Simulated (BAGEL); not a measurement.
# HF/cc-pVDZ-DK (DC, density fitting with cc-pvtz-jkfit) run of SOF2 (thionyl fluoride)

What is the energy difference between two shapes of SOF2 (thionyl fluoride) at HF/cc-pVDZ-DK (DC, density fitting with cc-pvtz-jkfit)? 

The calculation is run with BAGEL 1.2.2.

2 further runs of the same task are left out: 1 that didn't finish, 1 set aside as unsound or not needed.

## 1. The system as given

SOF2 has 4 atoms, charge 0, and is taken as a singlet. SMILES: `O=S(F)F`. Geometry: relaxed at PBE0-D4/def2-TZVP.

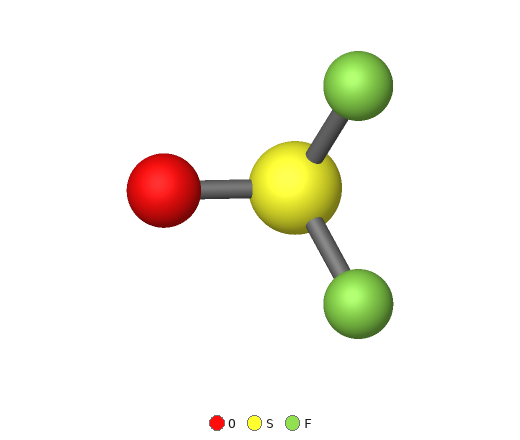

Viewed from a chosen angle; oxygen red, sulfur yellow, fluorine green.

## 2. A single-point energy at HF/cc-pVDZ-DK (DC, density fitting with cc-pvtz-jkfit)

The input, input.json:

```json
{ "bagel": [

{
  "title": "molecule",
  "basis": "cc-pvdz-dk.json",
  "df_basis": "cc-pvtz-jkfit",
  "angstrom": true,
  "finite_nucleus": true,
  "geometry": [
    { "atom": "O", "xyz": [    0.932400,    0.066600,   -1.017800 ] },
    { "atom": "S", "xyz": [   -0.151300,   -0.426200,   -0.245700 ] },
    { "atom": "F", "xyz": [   -1.124400,    0.804200,    0.000400 ] },
    { "atom": "F", "xyz": [    0.343300,   -0.444600,    1.263100 ] }
  ]
},
{
  "title": "hf"
},
{
  "title": "dhf",
  "gaunt": false,
  "breit": false
}

]}
```

The basis set cc-pVDZ-DK is read from a file made from the Basis Set Exchange's data (not shown).

Run with:

```sh
$ BAGEL_NUM_THREADS=1 BAGEL input.json > input.out
```

The log of the run:

```text
* using 1 threads per process

  ===============================================================
  ===============================================================

  *** Geometry ***

  { "atom" : "O", "xyz" : [      1.761981,      0.125856,     -1.923363 ] },
  { "atom" : "S", "xyz" : [     -0.285916,     -0.805401,     -0.464306 ] },
  { "atom" : "F", "xyz" : [     -2.124808,      1.519718,      0.000756 ] },
  { "atom" : "F", "xyz" : [      0.648743,     -0.840172,      2.386913 ] },

  Number of auxiliary basis functions:      358

  Since a DF basis is specified, we compute 2- and 3-index integrals:
    o Being stored without compression. Storage requirement is 0.010 GB

  Number of basis functions:       60
  Number of electrons      :       42

    * METHOD: MOLECULE                             0.16

  *** RHF ***

  === Nuclear Repulsion ===
   193.9295171332

[... 10 lines left out ...]
    * Permanent dipole moment:
[... 17 lines left out ...]
imaginary part of energy is nonzero!! Perhaps Fock is not Hermite for some reasons 1.851567077e-12
[... 5 lines left out ...]
imaginary part of energy is nonzero!! Perhaps Fock is not Hermite for some reasons 1.484309312e-12
[... 5 lines left out ...]
    * SCF iteration converged.
[... 1 line left out ...]
    * Permanent dipole moment: Dirac Hartree-Fock
           (    0.561114,     0.711789,     0.051982) a.u.

    * METHOD: DHF                                 40.38

  ===============================================================
```

Run time: 42 s. Hardware: 1 thread of Intel Xeon Platinum 8488C (Sapphire Rapids), shared host; peak memory 0.43 GiB.

## 3. The distorted shape at the same level

The input, calc.json:

```json
{ "bagel" : [

{
  "title" : "molecule",
  "basis" : "cc-pvdz-dk.json",
  "df_basis" : "cc-pvtz-jkfit",
  "angstrom" : "true",
  "finite_nucleus" : "true",
  "geometry" : [
    { "atom" : "O", "xyz" : [       0.974869,       0.045180,      -0.989997 ] },
    { "atom" : "S", "xyz" : [      -0.208885,      -0.426891,      -0.263612 ] },
    { "atom" : "F", "xyz" : [      -1.112086,       0.761545,       0.002344 ] },
    { "atom" : "F", "xyz" : [       0.346720,      -0.418813,       1.230497 ] }
  ]
},

{
  "title" : "hf"
},

{
  "title" : "dhf",
  "gaunt" : "false",
  "breit" : "false"
}

]}
```

The basis set cc-pVDZ-DK is read from a file made from the Basis Set Exchange's data (not shown).

Run with:

```sh
$ BAGEL_NUM_THREADS=1 BAGEL calc.json > calc.out
```

The log of the run:

```text
* using 1 threads per process

  ===============================================================
  ===============================================================

  *** Geometry ***

  { "atom" : "O", "xyz" : [      1.842235,      0.085378,     -1.870823 ] },
  { "atom" : "S", "xyz" : [     -0.394735,     -0.806707,     -0.498154 ] },
  { "atom" : "F", "xyz" : [     -2.101538,      1.439111,      0.004430 ] },
  { "atom" : "F", "xyz" : [      0.655206,     -0.791442,      2.325302 ] },

  Number of auxiliary basis functions:      358

  Since a DF basis is specified, we compute 2- and 3-index integrals:
    o Being stored without compression. Storage requirement is 0.010 GB

  Number of basis functions:       60
  Number of electrons      :       42

    * METHOD: MOLECULE                             0.16

  *** RHF ***

  === Nuclear Repulsion ===
   195.2837055715

      * DIIS with orbital gradients will be used.

  === RHF iteration (cc-pvdz-dk.json) ===
      0       -670.57413998          0.02853644           0.04
      1       -670.71416681          0.02307499           0.04
      2       -670.90391760          0.00191684           0.05
[... 13 lines of this table left out ...]
     16       -670.90654867          0.00000001           0.04
    * SCF iteration converged.

    * Permanent dipole moment:
           (    0.895143,     0.608249,     0.040315) a.u.

    * METHOD: HF                                   0.76

  *** Geometry (Relativistic) ***

  *** Dirac HF ***

  === Nuclear Repulsion ===
   195.2837055715

      * DIIS with orbital gradients will be used.

  === Dirac RHF iteration (cc-pvdz-dk.json, RKB) ===
imaginary part of energy is nonzero!! Perhaps Fock is not Hermite for some reasons -1.916700034e-12
      0       -672.42006079          0.00031955           3.92
      1       -672.42005173          0.00001125           3.72
imaginary part of energy is nonzero!! Perhaps Fock is not Hermite for some reasons -1.186064484e-12
      2       -672.42005403          0.00000819           3.66
      3       -672.42005510          0.00000246           3.92
      4       -672.42005541          0.00000088           3.33
imaginary part of energy is nonzero!! Perhaps Fock is not Hermite for some reasons -1.439592044e-12
      5       -672.42005545          0.00000034           3.64
      6       -672.42005546          0.00000016           3.64
imaginary part of energy is nonzero!! Perhaps Fock is not Hermite for some reasons 1.09930088e-12
      7       -672.42005546          0.00000008           3.57
      8       -672.42005546          0.00000002           3.81
      9       -672.42005546          0.00000001           4.30
    * SCF iteration converged.

    * Permanent dipole moment: Dirac Hartree-Fock
           (    0.896441,     0.614280,     0.044497) a.u.

    * METHOD: DHF                                 42.48

  ===============================================================
```

Run time: 44 s. Hardware: 1 thread of Intel Xeon Platinum 8488C (Sapphire Rapids), shared host; peak memory 0.43 GiB.

## 4. What came out

At HF/cc-pVDZ-DK (DC, density fitting with cc-pvtz-jkfit):

| quantity | value |
| --- | --- |
| first shape: total energy | -672.42909 Eh |
| first shape: dipole moment | 2.31 D |
| distorted shape: total energy | -672.42006 Eh |
| distorted shape: dipole moment | 2.76 D |
| energy change with the atoms displaced | 0.246 eV |

In words: With the atoms displaced the energy rises by 0.25 eV (5.7 kcal/mol). The first shape isn't relaxed at this level, so the change isn't measured from a minimum.
